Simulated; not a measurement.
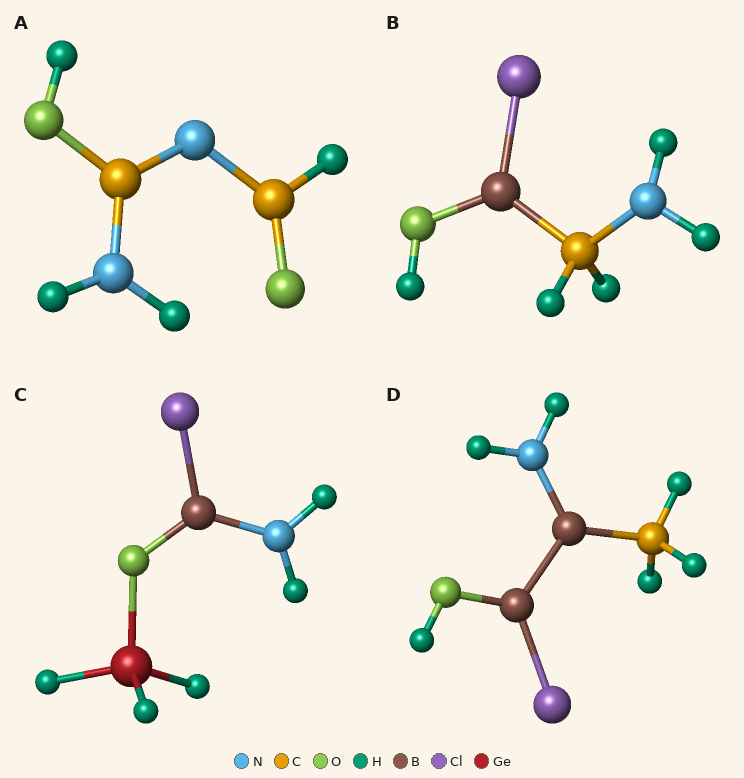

The picture comes from a calculation with the program.

```yaml
crystal:
  periodic: [false, false, false]
  atoms:
    - {symbol: N, position_ang: [-0.264271, 1.362046, 0.773945]}
    - {symbol: C, position_ang: [-0.415229, -0.021238, 0.363384]}
    - {symbol: B, position_ang: [0.561300, -0.481528, -0.779275]}
    - {symbol: O, position_ang: [0.307078, -1.512864, -1.609891]}
    - {symbol: Cl, position_ang: [2.133390, 0.299975, -0.980297]}
    - {symbol: H, position_ang: [0.714368, 1.611521, 0.835646]}
    - {symbol: H, position_ang: [-0.684730, 1.529372, 1.677691]}
    - {symbol: H, position_ang: [-0.255797, -0.754908, 1.178880]}
    - {symbol: H, position_ang: [-1.447262, -0.188468, 0.026095]}
    - {symbol: H, position_ang: [-0.565648, -1.895109, -1.483277]}
basis:
  gaussian: {orbitals: def2-TZVP}
hamiltonian: {xc: pbe0, dispersion: d4}
phonons: {temperatures: {t_min: 298.15, t_max: 900, t_step: 200}}
```

### Which panel shows the molecule in this file?

B. The file holds CH5BClNO, `NCB(O)Cl`.

Timing: 4 timed runs behind this (inputs of 10 to 12 atoms) took 11 s to 2.2 min of wall time each, on 4 threads (processor not recorded). The program was a development build.
